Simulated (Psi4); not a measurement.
Single-point calculation, with input and output: BH3SO

The run: single-point calculation of BH3SO, SMILES OBS. Method and program: MP2/cc-pVTZ, RHF (Psi4 1.11).

The geometry was optimised with r2SCAN/6-31G*.

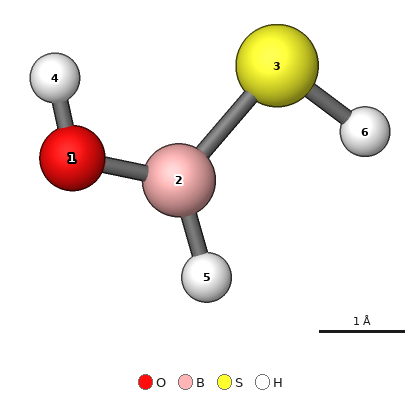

Fig. 1: The structure (ball-and-stick view, seen at a tilt; atoms are numbered from 1 in the order of the input). Bond lengths as drawn: B–H 1.19 Å, B–O 1.36 Å, B–S 1.82 Å, H–O 0.97 Å and H–S 1.35 Å.

### The input (bh3os.inp)
```
memory 1600 mb

molecule m {
  0 1
  O     -1.091014    -0.133324    -1.015818
  B      0.063364     0.135983    -0.358226
  S      0.321214    -0.414696     1.362167
  H     -1.738272    -0.630440    -0.492423
  H      0.908988     0.746347    -0.940674
  H      1.559664     0.089847     1.511823
  units angstrom
}

set globals {
  basis       cc-pVTZ
  reference   rhf
  freeze_core true
}

e_tot = energy('mp2')
```

Hardware: 1 thread of Intel Xeon (Granite Rapids), 64 GiB of memory available, shared host.

Launch command:
```bash
psi4 bh3os.inp bh3os.out -n 1
```

### Output
```
Psi4 1.11 release

    SCF Algorithm Type (re)set to DF.

   => Loading Basis Set <=

    Name: CC-PVTZ
    Role: ORBITAL
    Keyword: BASIS

         ---------------------------------------------------------
                                   SCF
                              RHF Reference
                        1 Threads,   1525 MiB Core
         ---------------------------------------------------------

  ==> Geometry <==

    Molecular point group: c1
    Full point group: C1

    Geometry (in Angstrom), charge = 0, multiplicity = 1:

       Center              X                  Y                   Z               Mass
    ------------   -----------------  -----------------  -----------------  -----------------
         O           -0.998318327351     0.087430922957    -1.393866210911    15.994914619570
         B            0.156059672649     0.356737922957    -0.736274210911    11.009305360000
         S            0.413909672649    -0.193941077043     0.984118789089    31.972071174400
         H           -1.645576327351    -0.409685077043    -0.870471210911     1.007825032230
         H            1.001683672649     0.967101922957    -1.318722210911     1.007825032230
         H            1.652359672649     0.310601922957     1.133774789089     1.007825032230

  Running in c1 symmetry.

  Rotational constants: A =      1.59609  B =      0.18054  C =      0.16220 [cm^-1]
  Rotational constants: A =  47849.65735  B =   5412.51307  C =   4862.49235 [MHz]
  Nuclear repulsion =   88.356104677665485

  Charge       = 0
  Multiplicity = 1
  Electrons    = 32
  Nalpha       = 16
  Nbeta        = 16

  ==> Algorithm <==

  SCF Algorithm Type is DF.
  DIIS enabled.
  MOM disabled.
  Fractional occupation disabled.
  Guess Type is SAD.
  Energy threshold   = 1.00e-08
  Density threshold  = 1.00e-08
  Integral threshold = 1.00e-12

  ==> Primary Basis <==

  Basis Set: CC-PVTZ
    Blend: CC-PVTZ
    Number of shells: 50
    Number of basis functions: 136
    Number of Cartesian functions: 154
    Spherical Harmonics?: true
    Max angular momentum: 3

   => Loading Basis Set <=

    Name: (CC-PVTZ AUX)
    Role: JKFIT
    Keyword: DF_BASIS_SCF

  ==> Integral Setup <==

  DFHelper Memory: AOs need 0.055 GiB; user supplied 1.118 GiB.
  SCF_SUBTYPE=INCORE selected. In-core MEM_DF algorithm will be used.
  Using in-core AOs.

  ==> MemDFJK: Density-Fitted J/K Matrices <==

    J tasked:                   Yes
    K tasked:                   Yes
    wK tasked:                   No
    Memory [MiB]:              1144
    Algorithm:                 Core
    Schwarz Cutoff:           1E-12
    Mask sparsity (%):       1.4057
    Fitting Condition:        1E-10

   => Auxiliary Basis Set <=

  Basis Set: (CC-PVTZ AUX)
    Blend: CC-PVTZ-JKFIT
    Number of shells: 117
    Number of basis functions: 369
    Number of Cartesian functions: 442
    Spherical Harmonics?: true
    Max angular momentum: 4

  Minimum eigenvalue in the overlap matrix is 1.2147734151E-03.
  Reciprocal condition number of the overlap matrix is 2.1283065729E-04.
    Using symmetric orthogonalization.

  ==> Pre-Iterations <==

  SCF Guess: Superposition of Atomic Densities via on-the-fly atomic UHF (no occupation information).

   -------------------------
    Irrep   Nso     Nmo
   -------------------------
     A        136     136
   -------------------------
    Total     136     136
   -------------------------

  ==> Iterations <==

                           Total Energy        Delta E     RMS |[F,P]|

   @DF-RHF iter SAD:  -498.16717665279339   -4.98167e+02   0.00000e+00
   @DF-RHF iter   1:  -498.86656324899701   -6.99387e-01   3.32347e-03 ADIIS/DIIS
   @DF-RHF iter   2:  -498.93207943743545   -6.55162e-02   2.08427e-03 ADIIS/DIIS
   @DF-RHF iter   3:  -498.95843175136793   -2.63523e-02   2.88605e-04 ADIIS/DIIS
   @DF-RHF iter   4:  -498.95990039754918   -1.46865e-03   9.12916e-05 DIIS
   @DF-RHF iter   5:  -498.96010864706000   -2.08250e-04   2.52853e-05 DIIS
   @DF-RHF iter   6:  -498.96013008518742   -2.14381e-05   7.01228e-06 DIIS
   @DF-RHF iter   7:  -498.96013171789866   -1.63271e-06   2.13801e-06 DIIS
   @DF-RHF iter   8:  -498.96013188423728   -1.66339e-07   5.73559e-07 DIIS
   @DF-RHF iter   9:  -498.96013189495318   -1.07159e-08   2.13474e-07 DIIS
   @DF-RHF iter  10:  -498.96013189640291   -1.44973e-09   5.16804e-08 DIIS
   @DF-RHF iter  11:  -498.96013189649443   -9.15179e-11   1.24441e-08 DIIS
   @DF-RHF iter  12:  -498.96013189649852   -4.09273e-12   3.35957e-09 DIIS
  Energy and wave function converged.

  ==> Post-Iterations <==

    Orbital Energies [Eh]
    ---------------------

    Doubly Occupied:

       1A    -91.955678     2A    -20.587932     3A     -8.960363
       4A     -7.655624     5A     -6.641709     6A     -6.640717
       7A     -6.640220     8A     -1.381237     9A     -0.982426
      10A     -0.771474    11A     -0.644758    12A     -0.586816
      13A     -0.557485    14A     -0.536297    15A     -0.443512
      16A     -0.392855

    Virtual:

      17A      0.122094    18A      0.128897    19A      0.166390
      20A      0.195316    21A      0.240987    22A      0.269480
      23A      0.296030    24A      0.309010    25A      0.312103
      26A      0.363158    27A      0.425863    28A      0.446509
      29A      0.459066    30A      0.469417    31A      0.537259
      32A      0.544581    33A      0.566960    34A      0.603319
      35A      0.679119    36A      0.702230    37A      0.726309
      38A      0.785527    39A      0.791016    40A      0.810494
      41A      0.867228    42A      0.888238    43A      0.927509
      44A      0.969076    45A      0.969991    46A      1.016667
      47A      1.049604    48A      1.050952    49A      1.200488
      50A      1.210329    51A      1.302523    52A      1.385758
      53A      1.391369    54A      1.442222    55A      1.502634
      56A      1.555014    57A      1.583993    58A      1.654414
      59A      1.701302    60A      1.733530    61A      1.802452
      62A      1.807729    63A      1.813434    64A      1.878754
      65A      1.942341    66A      1.943391    67A      1.958848
      68A      1.968313    69A      2.034950    70A      2.051720
      71A      2.094992    72A      2.110125    73A      2.125748
      74A      2.183108    75A      2.212329    76A      2.294567
      77A      2.307782    78A      2.326556    79A      2.338745
      80A      2.368941    81A      2.459741    82A      2.464796
      83A      2.658162    84A      2.712379    85A      2.736388
      86A      2.788723    87A      2.803762    88A      2.865075
      89A      2.933724    90A      2.955499    91A      3.048191
      92A      3.261942    93A      3.378339    94A      3.548277
      95A      3.571910    96A      3.594750    97A      3.628116
      98A      3.673320    99A      3.796003   100A      3.902879
     101A      3.914804   102A      3.961864   103A      4.103334
     104A      4.154912   105A      4.164483   106A      4.244651
     107A      4.264779   108A      4.298229   109A      4.306772
     110A      4.363001   111A      4.485342   112A      4.551269
     113A      4.567518   114A      4.670320   115A      4.732107
     116A      4.747165   117A      4.968339   118A      5.005786
     119A      5.109140   120A      5.248003   121A      5.593298
     122A      5.828056   123A      5.982585   124A      6.062820
     125A      6.108519   126A      6.290097   127A      6.938514
     128A      7.031730   129A      7.058557   130A      7.138366
     131A      7.260467   132A      7.274980   133A      7.572113
     134A      7.891061   135A      8.888638   136A     12.183489

    Final Occupation by Irrep:
              A
    DOCC [    16 ]
    NA   [    16 ]
    NB   [    16 ]

  @DF-RHF Final Energy:  -498.96013189649852

   => Energetics <=

    Nuclear Repulsion Energy =             88.3561046776654848
    One-Electron Energy =                -863.8742665872896396
    Two-Electron Energy =                 276.5580300131256308
    Total Energy =                       -498.9601318964985239

Computation Completed

Properties will be evaluated at   0.000000,   0.000000,   0.000000 [a0]

Properties computed using the SCF density matrix

 Multipole Moments:

 ------------------------------------------------------------------------------------
     Multipole            Electronic (a.u.)      Nuclear  (a.u.)        Total (a.u.)
 ------------------------------------------------------------------------------------

 L = 1.  Multiply by 2.5417464519 to convert [e a0] to [Debye]
 Dipole X            :         -0.7822095            0.8027056            0.0204961
 Dipole Y            :         -0.5467267            0.4688383           -0.0778885
 Dipole Z            :          0.4928760           -0.2679986            0.2248774
 Magnitude           :                                                    0.2388651

 ------------------------------------------------------------------------------------

	total time  =          1 seconds =       0.02 minutes

  //>>>>>>>>>>>>>>>>>>>>>>>>>>>>>>>>>>>//
  //               DFMP2               //
  //<<<<<<<<<<<<<<<<<<<<<<<<<<<<<<<<<<<//

   => Loading Basis Set <=

    Name: (CC-PVTZ AUX)
    Role: RIFIT
    Keyword: DF_BASIS_MP2

	 --------------------------------------------------------
	                          DF-MP2
	      2nd-Order Density-Fitted Moller-Plesset Theory
	              RMP2 Wavefunction,   1 Threads

	 --------------------------------------------------------

   => Auxiliary Basis Set <=

  Basis Set: (CC-PVTZ AUX)
    Blend: CC-PVTZ-RI
    Number of shells: 108
    Number of basis functions: 374
    Number of Cartesian functions: 463
    Spherical Harmonics?: true
    Max angular momentum: 4

	 --------------------------------------------------------
	                 NBF =   136, NAUX =   374
	 --------------------------------------------------------
	   CLASS    FOCC     OCC    AOCC    AVIR     VIR    FVIR
	   PAIRS       7      16       9     120     120       0
	 --------------------------------------------------------

	-----------------------------------------------------------
	 ==================> DF-MP2 Energies <====================
	-----------------------------------------------------------
	 Reference Energy          =    -498.9601318964985239 [Eh]
	 Singles Energy            =      -0.0000000000000000 [Eh]
	 Same-Spin Energy          =      -0.1240908303385828 [Eh]
	 Opposite-Spin Energy      =      -0.3976246898532186 [Eh]
	 Correlation Energy        =      -0.5217155201918013 [Eh]
	 Total Energy              =    -499.4818474166903002 [Eh]
	-----------------------------------------------------------
	 ================> DF-SCS-MP2 Energies <==================
	-----------------------------------------------------------
	 SCS Same-Spin Scale       =       0.3333333333333333 [-]
	 SCS Opposite-Spin Scale   =       1.2000000000000000 [-]
	 SCS Same-Spin Energy      =      -0.0413636101128609 [Eh]
	 SCS Opposite-Spin Energy  =      -0.4771496278238623 [Eh]
	 SCS Correlation Energy    =      -0.5185132379367232 [Eh]
	 SCS Total Energy          =    -499.4786451344352258 [Eh]
	-----------------------------------------------------------

	total time  =          0 seconds =       0.00 minutes

    Psi4 run time: 0:00:01.83
```

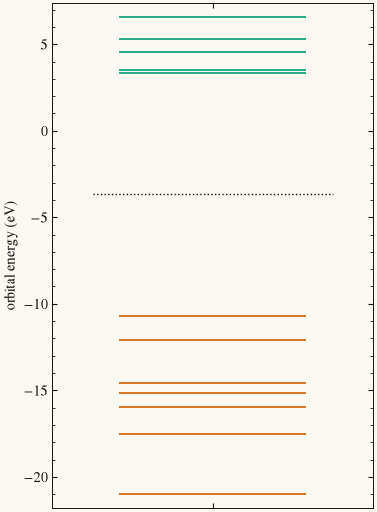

Fig. 2: Orbital energies near the frontier (SCF reference); the dotted line parts filled from empty levels, and levels within 0.02 eV of each other stand side by side. Highest filled −10.69 eV, lowest empty 3.32 eV, 14.01 eV apart.

### Results in brief

```json
{"quantity": "outcome", "value": "converged"}
{"quantity": "total energy", "value": "−499.481847 hartree"}
{"quantity": "SCF energy", "value": "−498.960132 hartree"}
{"quantity": "MP2 energy", "value": "−499.481847 hartree"}
{"quantity": "correlation energy", "value": "−0.521716 hartree"}
{"quantity": "basis functions", "value": "136"}
{"quantity": "HOMO of the SCF reference", "value": "−10.69 eV"}
{"quantity": "LUMO of the SCF reference", "value": "3.32 eV"}
{"quantity": "wall time", "value": "2.6 s"}
{"quantity": "peak memory", "value": "0.35 GiB"}
```
